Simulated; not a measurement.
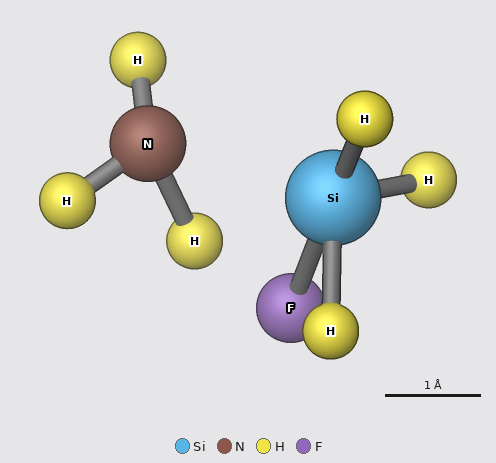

Figure 1. The input geometry (ball-and-stick view, seen at a tilt). Bond lengths as drawn: F–Si 1.89 Å, H–N 1.06 to 1.31 Å and H–Si 1.46 Å.

# Run report: SiNH6F, geometry relaxation

The run: geometry relaxation of SiNH6F. Method and program: RKS PBE0/def2-SVP.

The input holds or restrains some coordinates. It belongs to a series of runs on one base structure; here: pulled along the bonds that form and break, towards end B.

### The input
```yaml
crystal:
  periodic: [false, false, false]
  atoms:
    - { symbol: Si, position_ang: [0.0, 0.0, 0.0] }
    - { symbol: "N", position_ang: [0.0, 0.0, 2.17] }
    - { symbol: H, position_ang: [-0.877, -0.2713, 2.7] }
    - { symbol: H, position_ang: [0.877, 0.2713, 2.7] }
    - { symbol: H, position_ang: [1.3768, 0.0, -0.4862] }
    - { symbol: H, position_ang: [-0.6877, 1.1914, -0.4862] }
    - { symbol: H, position_ang: [-0.6877, -1.1914, -0.4862] }
    - { symbol: F, position_ang: [0.9864, -1.498, 0.596] }
    - { symbol: H, position_ang: [0.6732, -1.0222, 1.6919] }
basis:
  gaussian: { orbitals: def2-SVP }
hamiltonian:
  xc: pbe0
relax:
  f_tol: 0.15
  max_steps: 25
  restrain:
    - { distance: [0, 7], at: 1.59, k: 30.0 }
    - { distance: [8, 1], at: 1.06, k: 30.0 }
    - { distance: [0, 1], at: 3.02, k: 30.0 }
    - { distance: [8, 7], at: 2.12, k: 30.0 }
```

Launched with:
```bash
dft run input.yaml --threads 1 --pin off --max-ram 2048MiB --backend cpu --events-out ev --progress --plain --runs-dir out
```

### The program's output
```
The last accepted step is kept in [file] (removed where the run ends without a failure and the disk answers)
Engine: dft, x86_64-unknown-linux-gnu
Functional definition: PBE0
  parameter a = 0.25
  parameter kappa = 0.804
  parameter beta = 0.06672455060314922
  exchange = (1 - a)*pbe_x(kappa = kappa, mu = beta*pi^2/3) + a*exact_x
  correlation = pbe_c(beta = beta)
805 factors; integrals over basis functions are off by at most 4.0e-4 eV
mean field evaluation 1: about -12162.8724 eV, gradient 4.6e1 eV
mean field evaluation 2: about -12159.1294 eV, gradient 6.2e1 eV
mean field evaluation 4: about -12166.8465 eV, gradient 3.5e0 eV
mean field evaluation 8: about -12166.8719 eV, gradient 5.8e-2 eV
mean field -12166.87189619 eV, -447.1242951828 hartree, gradient 7.7e-5 eV, S^2 0.000000; 0 other end points of the search recorded, 0 dependent functions left out
the calculation of the forces begins
reference -12166.87192031 eV, -447.1242960695 hartree; 18, 18 occupied and 58, 58 virtual orbitals, 805 factors
relax step   1: F+E_penalty+E_count = -12166.87189619 eV  Δ(F+E_penalty+E_count) = +0.000e0 eV  max|allowed force component| = 2.290e0 eV/Å  E_restraint = 24.90137635 eV  max|allowed force component, restraints' pulls added| = 2.638e1 eV/Å  Δτ_max = 0.0000 Å  (23 SCF iters, accepted)
  distance Si 0 - F 7 = 1.8900 Å
  distance H 8 - N 1 = 1.3140 Å
  distance Si 0 - N 1 = 2.1700 Å
  distance H 8 - F 7 = 1.2351 Å
these checks for a lower state are left out or cut short: starts, cluster_reference, orbital_swaps, neighbouring_geometries, increment
805 factors; integrals over basis functions are off by at most 4.7e-4 eV
mean field evaluation 16: about -12165.7949 eV, gradient 1.6e1 eV
mean field -12166.81191606 eV, -447.1220909539 hartree, gradient 1.1e-5 eV, S^2 0.000000; 0 other end points of the search recorded, 0 dependent functions left out
[... from here on the field's lines of each further geometry are left out, up to the last ...]
relax step   2: F+E_penalty+E_count = -12166.81191606 eV  Δ(F+E_penalty+E_count) = +5.998e-2 eV  max|allowed force component| = 4.348e0 eV/Å  E_restraint = 10.09963026 eV  max|allowed force component, restraints' pulls added| = 1.759e1 eV/Å  Δτ_max = 0.1939 Å  (32 SCF iters, accepted)
relax step   3: F+E_penalty+E_count = -12166.83766399 eV  Δ(F+E_penalty+E_count) = -2.575e-2 eV  max|allowed force component| = 3.415e0 eV/Å  E_restraint = 2.51117820 eV  max|allowed force component, restraints' pulls added| = 6.506e0 eV/Å  Δτ_max = 0.1947 Å  (32 SCF iters, accepted)
relax step   4: F+E_penalty+E_count = -12167.50176993 eV  Δ(F+E_penalty+E_count) = -6.641e-1 eV  max|allowed force component| = 2.483e0 eV/Å  E_restraint = 0.19198804 eV  max|allowed force component, restraints' pulls added| = 1.411e0 eV/Å  Δτ_max = 0.1946 Å  (27 SCF iters, accepted)
relax step   5: F+E_penalty+E_count = -12168.01736221 eV  Δ(F+E_penalty+E_count) = -5.156e-1 eV  max|allowed force component| = 4.836e0 eV/Å  E_restraint = 0.04314903 eV  max|allowed force component, restraints' pulls added| = 4.542e0 eV/Å  Δτ_max = 0.1949 Å  (27 SCF iters, accepted)
relax step   6: F+E_penalty+E_count = -12168.82369427 eV  Δ(F+E_penalty+E_count) = -8.063e-1 eV  max|allowed force component| = 1.712e0 eV/Å  E_restraint = 0.02529557 eV  max|allowed force component, restraints' pulls added| = 1.455e0 eV/Å  Δτ_max = 0.1955 Å  (26 SCF iters, accepted)
relax step   7: F+E_penalty+E_count = -12169.28548528 eV  Δ(F+E_penalty+E_count) = -4.618e-1 eV  max|allowed force component| = 1.091e0 eV/Å  E_restraint = 0.01688574 eV  max|allowed force component, restraints' pulls added| = 8.478e-1 eV/Å  Δτ_max = 0.1950 Å  (26 SCF iters, accepted)
relax step   8: F+E_penalty+E_count = -12169.52512048 eV  Δ(F+E_penalty+E_count) = -2.396e-1 eV  max|allowed force component| = 9.294e-1 eV/Å  E_restraint = 0.01840335 eV  max|allowed force component, restraints' pulls added| = 4.235e-1 eV/Å  Δτ_max = 0.2000 Å  (26 SCF iters, accepted)
relax step   9: F+E_penalty+E_count = -12169.56748628 eV  Δ(F+E_penalty+E_count) = -4.237e-2 eV  max|allowed force component| = 8.115e-1 eV/Å  E_restraint = 0.01842763 eV  max|allowed force component, restraints' pulls added| = 1.688e-1 eV/Å  Δτ_max = 0.1999 Å  (25 SCF iters, accepted)
relax step  10: F+E_penalty+E_count = -12169.62215415 eV  Δ(F+E_penalty+E_count) = -5.467e-2 eV  max|allowed force component| = 9.399e-1 eV/Å  E_restraint = 0.02315357 eV  max|allowed force component, restraints' pulls added| = 3.654e-1 eV/Å  Δτ_max = 0.1954 Å  (26 SCF iters, accepted)
relax step  11: F+E_penalty+E_count = -12169.68483480 eV  Δ(F+E_penalty+E_count) = -6.268e-2 eV  max|allowed force component| = 8.908e-1 eV/Å  E_restraint = 0.02156023 eV  max|allowed force component, restraints' pulls added| = 5.104e-1 eV/Å  Δτ_max = 0.1946 Å  (25 SCF iters, accepted)
relax step  12: F+E_penalty+E_count = -12169.75708853 eV  Δ(F+E_penalty+E_count) = -7.225e-2 eV  max|allowed force component| = 6.791e-1 eV/Å  E_restraint = 0.01830673 eV  max|allowed force component, restraints' pulls added| = 2.077e-1 eV/Å  Δτ_max = 0.2000 Å  (25 SCF iters, accepted)
relax step  13: F+E_penalty+E_count = -12169.79585161 eV  Δ(F+E_penalty+E_count) = -3.876e-2 eV  max|allowed force component| = 5.748e-1 eV/Å  E_restraint = 0.01779295 eV  max|allowed force component, restraints' pulls added| = 6.184e-2 eV/Å  Δτ_max = 0.2000 Å  (24 SCF iters, accepted)
relax step  14: F+E_penalty+E_count = -12169.76515545 eV  Δ(F+E_penalty+E_count) = +3.070e-2 eV  max|allowed force component| = 1.118e0 eV/Å  E_restraint = 0.01211735 eV  max|allowed force component, restraints' pulls added| = 8.312e-1 eV/Å  Δτ_max = 0.1952 Å  (26 SCF iters, rejected (line search))
relax step  15: F+E_penalty+E_count = -12169.80349775 eV  Δ(F+E_penalty+E_count) = -7.646e-3 eV  max|allowed force component| = 5.395e-1 eV/Å  E_restraint = 0.01869483 eV  max|allowed force component, restraints' pulls added| = 1.569e-1 eV/Å  Δτ_max = 0.0951 Å  (26 SCF iters, accepted)
the calculation of the forces begins
reference -12169.80532905 eV, -447.2320968521 hartree; 18, 18 occupied and 58, 58 virtual orbitals, 805 factors
relax step  16: F+E_penalty+E_count = -12169.80530281 eV  Δ(F+E_penalty+E_count) = -1.805e-3 eV  max|allowed force component| = 5.801e-1 eV/Å  E_restraint = 0.01820238 eV  max|allowed force component, restraints' pulls added| = 9.568e-2 eV/Å  Δτ_max = 0.0420 Å  (26 SCF iters, accepted)
  distance Si 0 - F 7 = 1.6154 Å
  distance H 8 - N 1 = 1.0367 Å
  distance Si 0 - N 1 = 3.0167 Å
  distance H 8 - F 7 = 2.1238 Å
805 factors; integrals over basis functions are off by at most 6.4e-4 eV
mean field evaluation 128: about -12169.7891 eV, gradient 1.6e0 eV
```

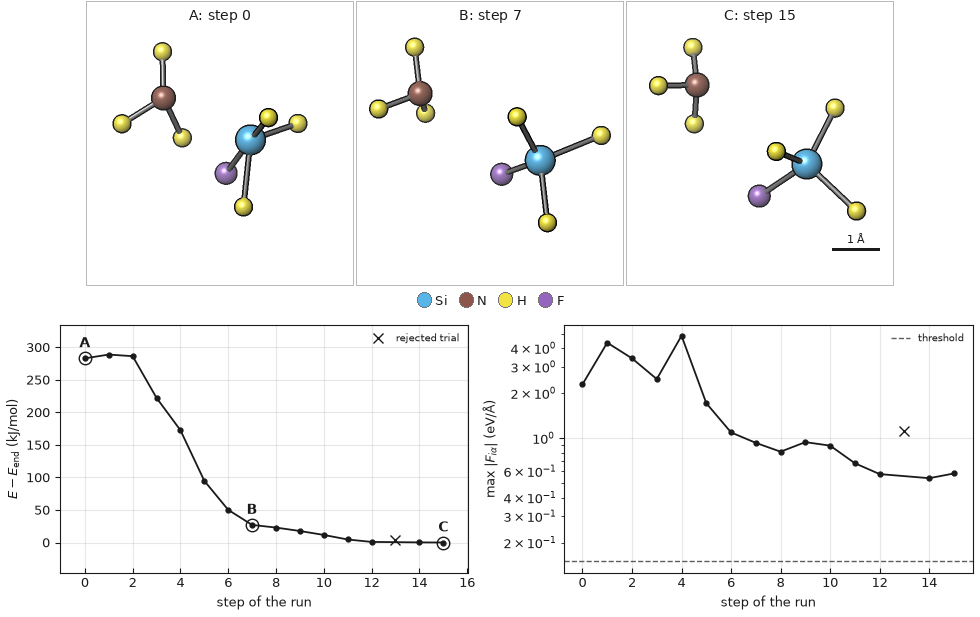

Figure 2. Frames of the restrained relaxation (ball-and-stick view, seen at a tilt) above the curves, on which the letters mark them (the first geometry is step 0 here and step 1 in the log).

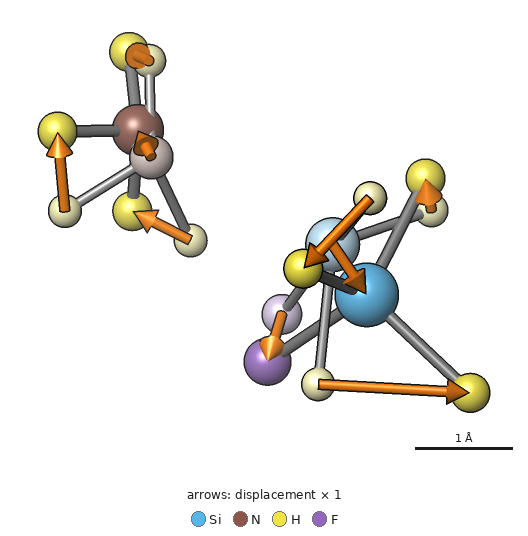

Figure 3. Start (faint) and end (solid) with the displacements as orange arrows, at true length (ball-and-stick view, seen at a tilt). The two geometries are laid on each other by the best rigid fit. The largest move after the best rigid fit is that of H5, 1.59 Å. Largest moves by element: H 1.59 Å, F 0.72 Å, Si 0.64 Å, N 0.41 Å. Among the contacts that change: N2–H9 1.314 → 1.037 Å, Si1–F8 1.890 → 1.615 Å, N2–H3 1.060 → 1.020 Å, Si1–H5 1.460 → 1.499 Å. Among the angles that change: H6–Si1–F8 176.6° → 110.8°, H5–Si1–F8 67.2° → 105.0°, H7–Si1–F8 72.8° → 110.4°. Over 15 geometry steps the energy falls by 283.0 kJ/mol. The largest force component goes from 2.3 to 0.58 eV/Å. The line search rejected the trial step at point 13 (counted from 0) and went back. (Atoms are counted from 1 in the order of the input.)

```
mean field -12169.80530281 eV, -447.2320958880 hartree, gradient 5.6e-6 eV, S^2 0.000000; 1 other end points of the search recorded, 0 dependent functions left out
the calculation of the forces begins
reference -12169.80532905 eV, -447.2320968521 hartree; 18, 18 occupied and 58, 58 virtual orbitals, 805 factors
Total energy: -12169.80532905 eV, -447.2320968521 hartree
Atom 0 at     0.397134    -0.222891    -0.483514 Å, force    -0.533817     0.392467    -0.356215 eV/Å
Atom 1 at    -0.237329    -0.213670     2.465687 Å, force     0.533705    -0.403512    -0.086419 eV/Å
Atom 2 at    -0.961478    -0.690534     3.003314 Å, force     0.051739     0.014944    -0.048069 eV/Å
Atom 3 at     0.123542     0.530239     3.064507 Å, force    -0.033015    -0.057736    -0.045645 eV/Å
Atom 4 at     0.905016    -0.357303    -1.887081 Å, force    -0.018592     0.005581     0.051430 eV/Å
Atom 5 at     0.443328     1.214399    -0.102124 Å, force     0.004106    -0.038799    -0.007070 eV/Å
Atom 6 at    -0.971513    -0.804783    -0.417808 Å, force     0.046810     0.029106    -0.007199 eV/Å
Atom 7 at     1.420947    -1.089278     0.416946 Å, force     0.529127    -0.406567     0.303265 eV/Å
Atom 8 at     0.541354    -0.886379     2.339371 Å, force    -0.580063     0.464516     0.195923 eV/Å
Dipole moment:    -0.124782     0.051124     0.331444 e Å
```

### Trajectory as extended XYZ (Å, eV, eV/Å), 12 of the 16 frames kept, from step=1 to step=16
```
9
Properties=species:S:1:pos:R:3:forces:R:3 step=1 energy=-12166.87190
Si    0.0000    0.0000    0.0000    0.9558  -0.9345   1.0538
N     0.0000    0.0000    2.1700    1.4923  -1.9008  -1.6833
H    -0.8770   -0.2713    2.7000    1.7246   0.6849  -0.4949
H     0.8770    0.2713    2.7000   -1.9772   0.4655  -0.3251
H     1.3768    0.0000   -0.4862    0.4761   1.6897  -0.8485
H    -0.6877    1.1914   -0.4862   -0.6080   0.8776   0.4387
H    -0.6877   -1.1914   -0.4862   -1.4510   0.1680  -0.4807
F     0.9864   -1.4980    0.5960    0.9009  -1.6294   2.2897
H     0.6732   -1.0222    1.6919   -1.5135   0.5791   0.0504
9
Properties=species:S:1:pos:R:3:forces:R:3 step=2 energy=-12166.81192
Si    0.0494   -0.0681   -0.1746    0.7259  -0.9108   1.4911
N     0.0243   -0.0414    2.3141    2.2449  -2.8449  -4.3479
H    -0.8733   -0.2686    2.7357    0.6462   0.2033   0.7267
H     0.8761    0.2921    2.7428   -0.7036   1.1089   1.2320
H     1.4167    0.0318   -0.5230    1.3536   1.7544  -1.3814
H    -0.6915    1.1958   -0.4822   -0.1895   0.2022   0.5951
H    -0.7270   -1.2117   -0.5134   -1.8382  -0.3602  -0.9701
F     0.9894   -1.5083    0.4544    0.1013  -0.5586   1.5930
H     0.5970   -0.9418    1.8456   -2.3406   1.4057   1.0615
9
Properties=species:S:1:pos:R:3:forces:R:3 step=4 energy=-12167.50177
Si    0.1553   -0.2173   -0.4313   -0.2959   0.3887   1.0872
N     0.0547   -0.0903    2.5083    1.8525  -1.0182  -2.4828
H    -0.8846   -0.2284    2.8350    0.1219   0.4962   0.9443
H     0.8652    0.4127    2.8716   -1.2849   0.5027   0.8010
H     1.5312    0.1797   -0.6943    0.4652   1.1424  -1.4109
H    -0.6539    1.1231   -0.4308    0.4514  -0.7081   0.4656
H    -0.8748   -1.2372   -0.6464   -0.9662   0.1046  -1.1906
F     0.9766   -1.5074    0.2153    0.3359  -0.8392   1.6237
H     0.4912   -0.9550    2.1719   -0.6799  -0.0690   0.1626
9
Properties=species:S:1:pos:R:3:forces:R:3 step=5 energy=-12168.01736
Si    0.1923   -0.2700   -0.4520   -0.3247   0.6522   0.2142
N     0.0972   -0.0841    2.5362   -4.2310  -4.8361  -4.0678
H    -0.8580   -0.1775    2.9003    1.0221   0.4973   0.3089
H     0.7723    0.4172    2.9038    3.7125   3.6736   3.0557
H     1.5394    0.2697   -0.8670   -0.4338   0.1209  -0.9622
H    -0.6046    1.0467   -0.3726    0.3210  -0.4674   0.6469
H    -0.9372   -1.2095   -0.8009    0.1095   0.3544  -0.9203
F     0.9699   -1.5064    0.2723    0.3389  -0.6238   1.4023
H     0.4898   -1.0064    2.2793   -0.5146   0.6289   0.3223
9
Properties=species:S:1:pos:R:3:forces:R:3 step=6 energy=-12168.82369
Si    0.2167   -0.3008   -0.4666   -0.3674   0.6389  -0.4635
N     0.0796   -0.1013    2.5402    0.4410  -1.7116  -1.6299
H    -0.8440   -0.1647    2.9437    0.1473   0.3661   0.5336
H     0.7808    0.4838    2.9622   -0.2129   0.2514   0.5889
H     1.5054    0.2962   -1.0577   -0.7693  -0.4549  -0.4302
H    -0.5670    0.9937   -0.2796    0.2862  -0.3949   0.6899
H    -0.9322   -1.1768   -0.9838    0.6927   0.4190  -0.5119
F     0.9573   -1.4914    0.3588    0.2033  -0.2579   0.8760
H     0.4644   -1.0589    2.3821   -0.4208   1.1438   0.3471
9
Properties=species:S:1:pos:R:3:forces:R:3 step=8 energy=-12169.52512
Si    0.2361   -0.3274   -0.5034   -0.4207   0.6840  -0.9294
N     0.0466   -0.0693    2.5026    0.1638  -0.4841   0.4900
H    -0.8061   -0.1209    3.0661    0.1382  -0.0066  -0.0718
H     0.7021    0.4997    3.0485   -0.1209  -0.1944  -0.1325
H     1.3555    0.1850   -1.3757   -0.2266  -0.1360   0.0884
H    -0.4734    0.8752    0.0515    0.2449  -0.3731   0.0316
H    -0.7784   -1.1057   -1.3030    0.2183   0.1280   0.0770
F     0.9398   -1.4284    0.4474    0.2771  -0.4028   0.3113
H     0.4388   -1.0284    2.4653   -0.2740   0.7851   0.1355
9
Properties=species:S:1:pos:R:3:forces:R:3 step=9 energy=-12169.56749
Si    0.2570   -0.3196   -0.5143   -0.1750   0.4833  -0.8115
N     0.0119   -0.0649    2.4965    0.1781  -0.5817   0.4755
H    -0.8633   -0.1808    3.0103    0.0795  -0.0186   0.0030
H     0.6134    0.4966    3.1035   -0.0618  -0.0519  -0.0818
H     1.2718    0.1107   -1.5249   -0.0424  -0.0480  -0.0547
H    -0.2909    0.8858    0.1324   -0.0262   0.0719   0.0141
H    -0.8315   -1.0873   -1.1882   -0.0174  -0.0067   0.0406
F     1.0394   -1.3599    0.4373    0.4052  -0.5363   0.3141
H     0.4532   -1.0008    2.4468   -0.3400   0.6879   0.1008
9
Properties=species:S:1:pos:R:3:forces:R:3 step=11 energy=-12169.68484
Si    0.3322   -0.2761   -0.5021   -0.3593   0.3567  -0.7351
N    -0.1571   -0.1355    2.4904    0.3072  -0.8908   0.3886
H    -0.9180   -0.3766    3.1431    0.4317   0.1585  -0.2458
H     0.4521    0.5350    2.9732   -0.2777  -0.1408  -0.0866
H     1.1529   -0.0504   -1.7520   -0.1759  -0.0972   0.2137
H     0.0453    1.0450    0.1134    0.0577  -0.0609  -0.1161
H    -0.9159   -1.0315   -0.8822    0.2165   0.2021   0.1895
F     1.2416   -1.2367    0.4308    0.4202  -0.3229   0.2282
H     0.4279   -0.9934    2.3847   -0.6203   0.7953   0.1634
9
Properties=species:S:1:pos:R:3:forces:R:3 step=12 energy=-12169.75709
Si    0.3655   -0.2492   -0.4903   -0.5036   0.3353  -0.4880
N    -0.2122   -0.1870    2.4749    0.4154  -0.6791   0.0746
H    -0.9305   -0.4641    3.1500    0.1791   0.0583  -0.1282
H     0.3536    0.5340    2.9291   -0.1336  -0.0787  -0.0413
H     1.0683   -0.1522   -1.8169   -0.0816  -0.0431   0.1339
H     0.1922    1.1235    0.0527    0.0565  -0.0407  -0.0814
H    -0.9340   -0.9693   -0.6930    0.1504   0.1384   0.0955
F     1.3309   -1.1575    0.4367    0.4945  -0.3392   0.2397
H     0.4272   -0.9984    2.3560   -0.5771   0.6487   0.1952
9
Properties=species:S:1:pos:R:3:forces:R:3 step=13 energy=-12169.79585
Si    0.3875   -0.2376   -0.4824   -0.4817   0.3932  -0.3967
N    -0.2422   -0.2072    2.4683    0.5211  -0.4804  -0.1197
H    -0.9425   -0.6098    3.0912    0.0526  -0.0051  -0.0558
H     0.2002    0.5538    2.9854   -0.0349  -0.0618  -0.0369
H     0.9696   -0.2672   -1.8618   -0.0264  -0.0121   0.0270
H     0.3582    1.1722   -0.0180    0.0262   0.0080  -0.0153
H    -0.9584   -0.8702   -0.5210    0.0167   0.0252   0.0304
F     1.3941   -1.1305    0.4124    0.5012  -0.3903   0.3275
H     0.4945   -0.9239    2.3252   -0.5748   0.5235   0.2395
9
Properties=species:S:1:pos:R:3:forces:R:3 step=15 energy=-12169.80350
Si    0.3956   -0.2268   -0.4824   -0.5228   0.4176  -0.4013
N    -0.2408   -0.2116    2.4667    0.4639  -0.3936  -0.0261
H    -0.9633   -0.6607    3.0328    0.1047   0.0416  -0.0930
H     0.1570    0.5322    3.0444   -0.0547  -0.1123  -0.0829
H     0.9226   -0.3316   -1.8838   -0.0366  -0.0058   0.0856
H     0.4185    1.2070   -0.0829    0.0005  -0.0585  -0.0131
H    -0.9659   -0.8311   -0.4410    0.0716   0.0426   0.0046
F     1.4218   -1.0914    0.4175    0.5130  -0.3997   0.3076
H     0.5155   -0.9061    2.3279   -0.5395   0.4682   0.2186
9
Properties=species:S:1:pos:R:3:forces:R:3 step=16 energy=-12169.80530
Si    0.3971   -0.2229   -0.4835   -0.5338   0.3925  -0.3562
N    -0.2373   -0.2137    2.4657    0.5337  -0.4035  -0.0864
H    -0.9615   -0.6905    3.0033    0.0517   0.0149  -0.0481
H     0.1235    0.5302    3.0645   -0.0330  -0.0577  -0.0456
H     0.9050   -0.3573   -1.8871   -0.0186   0.0056   0.0514
H     0.4433    1.2144   -0.1021    0.0041  -0.0388  -0.0071
H    -0.9715   -0.8048   -0.4178    0.0468   0.0291  -0.0072
F     1.4209   -1.0893    0.4169    0.5291  -0.4066   0.3033
H     0.5414   -0.8864    2.3394   -0.5801   0.4645   0.1959
```

### Summary

```tsv
quantity	value
outcome	converged under the restraints of the input
total energy	−12169.8053 eV
mean-field energy	−12169.8053 eV
largest force (length of the vector) at the end, held atoms and coordinates included	0.769 eV/Å
hardware	1 thread of AMD EPYC (Zen 5), 32 GiB of memory available, shared host
wall time	17 s
peak memory	0.15 GiB
```
